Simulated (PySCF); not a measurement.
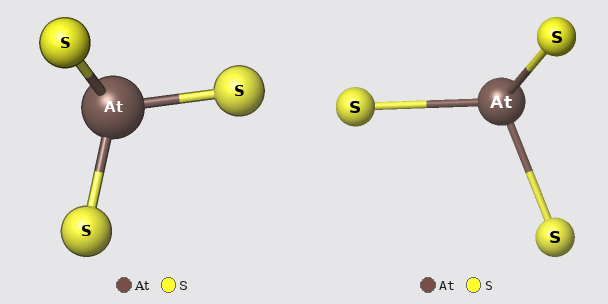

Two views of one molecule.

Charge −1, singlet. Computed geometry: PBE0/def2-SVPD with core potentials optimisation.

Which formula does it have?

Answer. S3At(-), 4 atoms: 3 sulfur and 1 astatine.

How many bonds of each kind are drawn?

Answer. 3 At–S. Sticks follow a distance rule.

How many sets of symmetry-equivalent atoms are there?

Answer. 2: 1 At, 3 S.

What is the point group of this geometry?

Answer. C3v.

More results for the same structure follow; atom numbers are the same in all pictures, views and colours differ.

**Geometry**

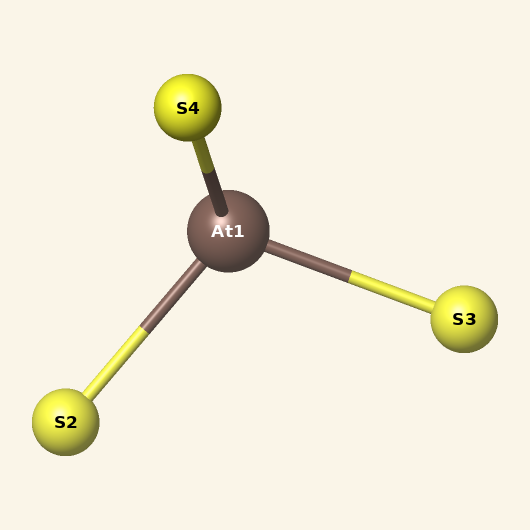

Numbered structure.

List the bonds and their lengths.

| bond | length (Å) |
| --- | --- |
| At1–S2 | 2.439 |
| At1–S3 | 2.439 |
| At1–S4 | 2.439 |

**Electronic properties**

Properties computed with RKS-based PBE0, At def2-SVPD with ECP60, S def2-SVPD; scalar-relativistic core potentials; density fitting (PySCF 2.14.0).

Give the harmonic zero-point energy at this level.

Answer. 8.3 kJ/mol.

Give the HOMO energy (Kohn–Sham orbital) at this level.

Answer. −2.66 eV.

Give the mean static polarisability at this level.

Answer. 148.0 bohr³.

Give the ideal-gas entropy at 298 K (rigid rotor, harmonic) at this level.

Answer. 347.2 J/(mol K).

**Charges**

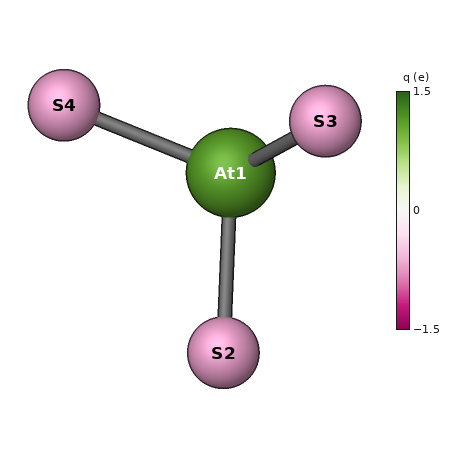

Atoms are coloured by their atomic polar tensor charges. Method: RKS-based PBE0, At def2-SVPD with ECP60, S def2-SVPD; scalar-relativistic core potentials; density fitting (PySCF 2.14.0).

List the atomic polar tensor charges.

```tsv
atom	value (e)
At1	1.12
S2	−0.71
S3	−0.71
S4	−0.71
```

**Thermal motion**

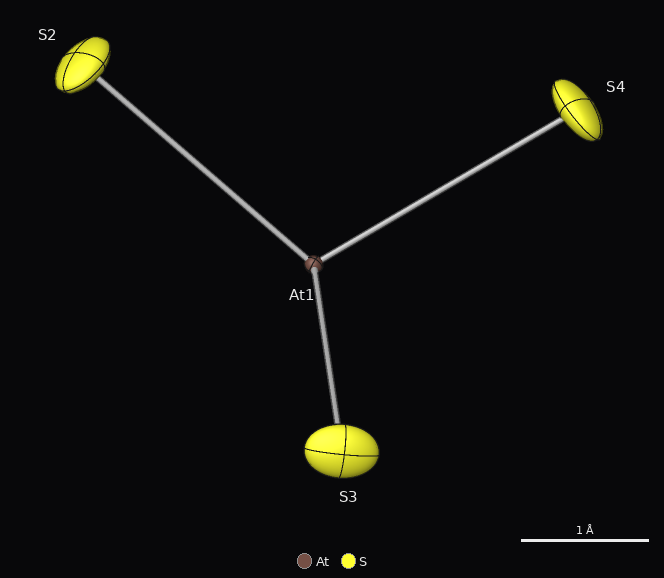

Displacement ellipsoids at the 50 % level, enlarged 2 times, from the internal vibrations of the free molecule (harmonic, no overall translation or rotation; no half-axis is drawn under 0.075 Å). Vibrations computed with RKS-based PBE0, At def2-SVPD with ECP60, S def2-SVPD; scalar-relativistic core potentials; density fitting (PySCF 2.14.0). Temperature: 298 K.

Which atom has the largest mean-square displacement?

Answer. S2, S3, S4, with U_eq = 0.0054 Å².

Give the displacement parameters, one line for each set of equivalent atoms.

| atom | U_eq (Å²) | rms amplitudes (Å) |
| --- | --- | --- |
| At1 | 0.00039 | 0.018, 0.018, 0.024 |
| S2, S3, S4 | 0.0054 | 0.042, 0.070, 0.097 |

Cost: the PySCF run behind this (4 atoms in its input) needed 59 s of wall time on 4 threads (processor not recorded).
